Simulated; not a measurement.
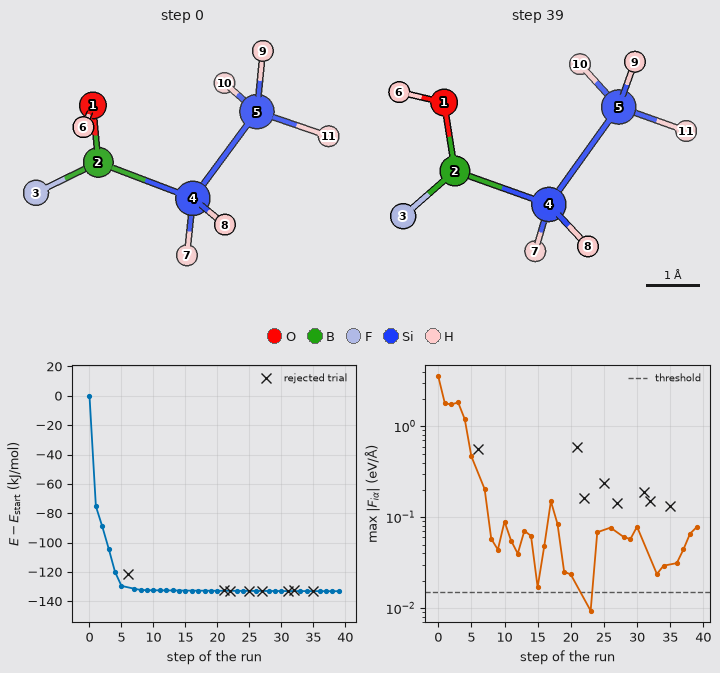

First and last geometry of a relaxation of BSi₂H₆OF, with the history of the run. A ball-and-stick model, seen at a tilt.

The run was meant to prepare an end point of a later path (torsion) calculation, from a guessed geometry; whether the relaxed structure still is that end point isn't judged here.

These are results of an electronic-structure code, RHF/def2-SVP, not measurements. Set-up: no spin polarisation; force threshold 0.015 eV/Å; at most 40 steps.

### Did the run converge, and what did it change?

The relaxation stopped without meeting its thresholds, so the last structure isn't shown to be converged. It used up its limit of 40 steps. H6 moves most after the best rigid fit: 1.34 Å. Largest moves by element: H 1.34 Å, F 1.28 Å, O 0.38 Å, B 0.33 Å, Si 0.17 Å. Among the contacts that change: Si4–Si5 2.185 → 2.370 Å, B2–F3 1.454 → 1.331 Å, O1–B2 1.421 → 1.340 Å, B2–Si4 1.978 → 2.053 Å. Among the angles between lasting bonds that change: B2–O1–H6 106.3° → 114.6°, O1–B2–F3 121.3° → 118.0°, B2–Si4–H8 106.1° → 109.3°. Among other motions, groups turn about O1–B2 by about 85°, B2–Si4 by about 50°. After 31 accepted moves (39 points after the start) the energy has fallen by 133.1 kJ/mol. The largest force component goes from 3.5 to 0.078 eV/Å. The line search rejected the trial steps at points 6, 21, 22, 25, 27, 31, 32, 35 of the run, counted from 0. The forces were under the threshold at step 23 (counted from 0), but the run went on from there. The run took 48 s on 2 threads of Arm Neoverse V2 (shared host), peak memory 0.21 GiB.
